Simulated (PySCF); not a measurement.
# Run report: C5H10BNO, NMR shielding calculation

C5H10BNO, computed with GIAO PBE0/pcSseg-1 NMR shielding, non-relativistic, gas phase (PySCF 2.14.0).

The geometry comes from this level: GFN2-xTB. It belongs to a series of runs on one base structure; here: H on N replaced by CHO. Figures and captions count atoms from 1; the log counts them from 0 in places.

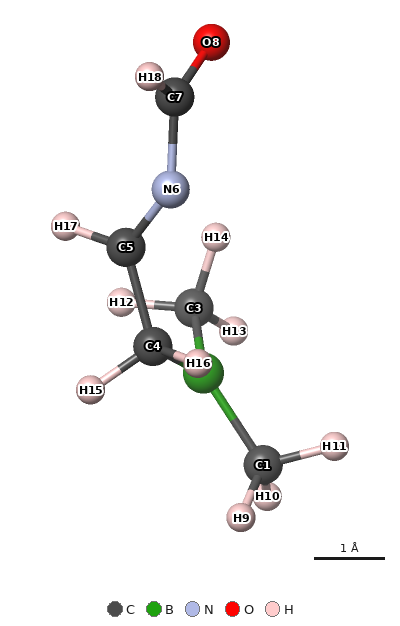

Fig. 1: The structure as given in the input (ball-and-stick view, seen at an oblique angle; atoms are numbered from 1 in the order of the input). Bond lengths as drawn: B–C 1.57 to 1.60 Å, C–C 1.48 Å, C–H 1.09 to 1.11 Å, C–N 1.25 to 1.34 Å and C–O 1.21 Å.

The input:
```
{"job": {"kind": "nmr", "xc": "PBE0", "basis": "pcSseg-1"}, "charge": 0, "multiplicity": 1}
C     -2.284446    -1.208013    -0.751022
B     -1.163012    -0.199718    -0.310400
C     -1.217863     1.322767    -0.692308
C      0.070916    -0.777480     0.534816
C      1.247923     0.112038     0.507393
N      2.256023    -0.139871    -0.195867
C      3.377963     0.473535    -0.592572
O      3.459626     1.311809    -1.456391
H     -2.390558    -2.070671    -0.097146
H     -3.261251    -0.744888    -0.869396
H     -2.013141    -1.598896    -1.733345
H     -1.245044     1.946677     0.201275
H     -2.073327     1.597002    -1.304377
H     -0.316497     1.620482    -1.227914
H     -0.274340    -0.893841     1.565069
H      0.348338    -1.763670     0.162025
H      1.195200     1.017398     1.121115
H      4.274730     0.001656    -0.137373
```

The first line tells a small driver script what to run in PySCF; the rest is the geometry in Å.

Launched with:
```bash
OMP_NUM_THREADS=1 python <driver script> task.json out
```

What the program printed:
```
coarse grid: 14864 points
cycle   1  E = -350.6794834255  dE =  1.077e+00  |g| = 9.051e-01  |ddm| = 3.674e+00
cycle   2  E = -350.1296095992  dE =  5.499e-01  |g| = 1.860e+00  |ddm| = 2.229e+00
cycle   3  E = -350.8344010126  dE = -7.048e-01  |g| = 3.028e-01  |ddm| = 1.765e+00
cycle   4  E = -350.8534917838  dE = -1.909e-02  |g| = 1.054e-01  |ddm| = 2.971e-01
cycle   5  E = -350.8550695130  dE = -1.578e-03  |g| = 5.514e-02  |ddm| = 9.170e-02
cycle   6  E = -350.8557262364  dE = -6.567e-04  |g| = 9.425e-03  |ddm| = 4.248e-02
cycle   7  E = -350.8557447250  dE = -1.849e-05  |g| = 3.172e-03  |ddm| = 8.756e-03
cycle   8  E = -350.8557471307  dE = -2.406e-06  |g| = 7.420e-04  |ddm| = 3.275e-03
final grid: 143168 points
cycle   9  E = -350.9084602213  dE = -2.705e-05  |g| = 1.310e-02  |ddm| = 2.626e-02
cycle  10  E = -350.9083842562  dE =  7.597e-05  |g| = 2.391e-02  |ddm| = 2.436e-02
cycle  11  E = -350.9084934490  dE = -1.092e-04  |g| = 3.599e-03  |ddm| = 1.700e-02
cycle  12  E = -350.9084962420  dE = -2.793e-06  |g| = 4.126e-04  |ddm| = 2.683e-03
cycle  13  E = -350.9084962718  dE = -2.981e-08  |g| = 1.856e-04  |ddm| = 4.399e-04
cycle  14  E = -350.9084962792  dE = -7.351e-09  |g| = 4.202e-05  |ddm| = 1.502e-04
cycle  15  E = -350.9084962795  dE = -3.751e-10  |g| = 1.008e-05  |ddm| = 3.597e-05
```

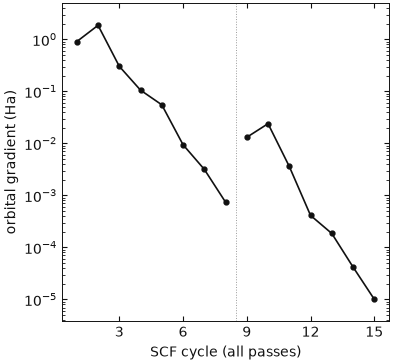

Fig. 2: Convergence of the self-consistent field: orbital gradient against the SCF cycle. The dotted line marks the change from a coarse to the final integration grid. The first 8 cycles use a coarse grid, the final grid takes over at cycle 9, and the field converges after 15 cycles in all.

```
converged SCF energy = -350.9084962795

GIAO shielding tensors (ppm)
atom      isotropic    diamagn.    paramagn.     s11        s22        s33       span
  0 C      169.251     252.905     -83.653    150.313    170.109    187.331     37.018
  1 B       11.289     188.239    -176.950    -55.925    -28.220    118.011    173.936
  2 C      172.892     255.175     -82.284    152.795    181.918    183.961     31.166
  3 C      140.269     255.657    -115.388    126.013    133.841    160.954     34.941
  4 C       24.718     257.214    -232.497    -50.587    -17.021    141.761    192.348
  5 N     -122.897     334.362    -457.260   -325.974   -122.009     79.292    405.266
  6 C       20.430     242.726    -222.296    -72.357     44.064     89.581    161.938
  7 O     -154.867     399.047    -553.914   -566.896   -216.541    318.837    885.733
  8 H       30.603      30.754      -0.151     26.900     29.806     35.104      8.204
  9 H       30.465      29.788       0.677     26.643     29.302     35.450      8.807
 10 H       30.857      30.093       0.764     27.535     28.804     36.231      8.696
 11 H       30.837      32.139      -1.303     26.850     29.794     35.866      9.017
 12 H       30.494      31.019      -0.524     26.736     29.247     35.500      8.764
 13 H       30.485      33.089      -2.605     25.559     30.131     35.764     10.205
 14 H       29.359      32.261      -2.901     26.310     29.115     32.653      6.344
 15 H       29.000      33.674      -4.674     25.644     29.716     31.639      5.995
 16 H       23.422      33.414      -9.992     22.307     22.668     25.290      2.983
 17 H       22.470      24.118      -1.649     20.278     22.184     24.947      4.669
```

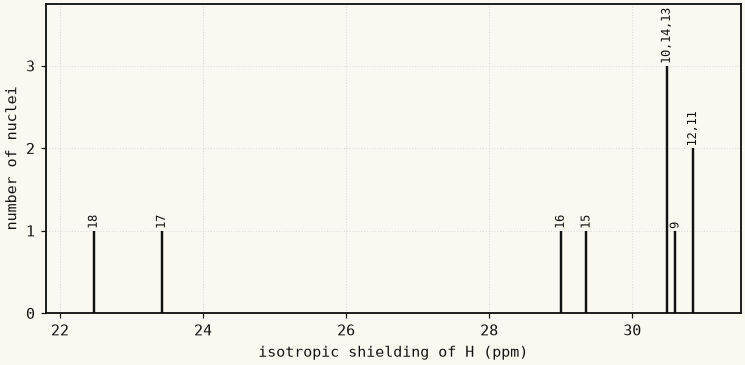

Fig. 3: Isotropic shieldings of the hydrogen nuclei in this fixed geometry, labelled by atom number; shielding grows to the right, so chemical shift grows to the left. The least shielded is H18 (22.5 ppm), the most shielded H11 (30.9 ppm).

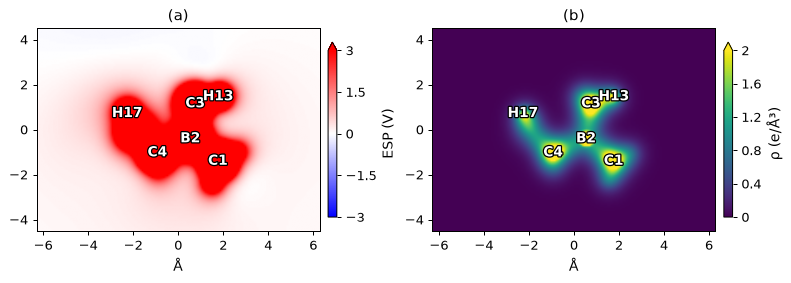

Fig. 4: (a) electrostatic potential; (b) electron density on the plane of atoms B2, C3 and H13. C–H (1.09 Å): ρ is about 1.9 e/Å³ halfway. The potential has no marked negative region in this plane.

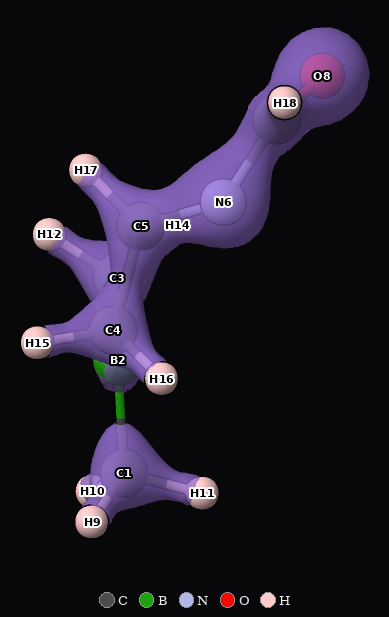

Fig. 5: Isosurface of the electron density at 1.5 e/Å³ (purple), seen at an oblique angle. At this value the surface falls into four separate pieces. It is pinched off along the C–B (1.57 Å) contacts. On the grid the lowest density along these lines, outside the cores, is 2.9 e/Å³ (C–O, 1.21 Å), 2.6 e/Å³ (C–N, 1.25 Å), 1.8 e/Å³ (C–C, 1.48 Å) and 1.3 e/Å³ (C–B, 1.57 Å).

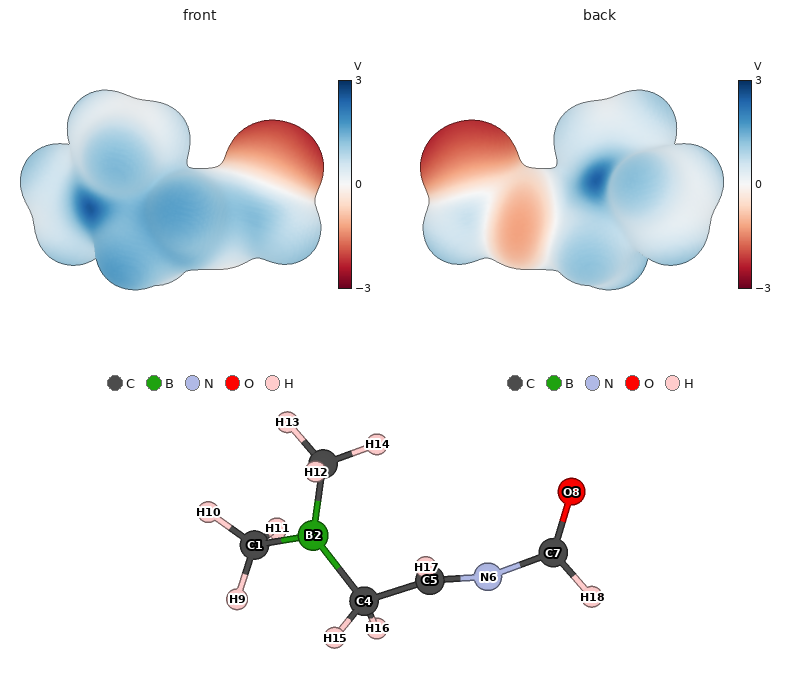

Fig. 6: The electrostatic potential painted on the density surface at 0.004 e/bohr³, seen at a tilt and from behind; the colour scale runs from red (negative) to blue (positive). The bare structure is drawn below in the same view.

Key numbers:

| quantity | value |
| --- | --- |
| outcome | converged |
| total energy | −350.908496 hartree |
| HOMO | −7.17 eV |
| LUMO | −0.83 eV |
| dipole moment | 4.44 D |
| isotropic shielding, C | 20.4 to 172.9 ppm |
| isotropic shielding, B | 11.3 ppm |
| isotropic shielding, N | −122.9 ppm |
| isotropic shielding, O | −154.9 ppm |
| isotropic shielding, H | 22.5 to 30.9 ppm |
| hardware | 1 CPU thread, shared host |
| wall time | 39 s |
| peak memory | 0.98 GiB |

Hardware used: one thread of Arm Neoverse V1. The machine was shared with other jobs.
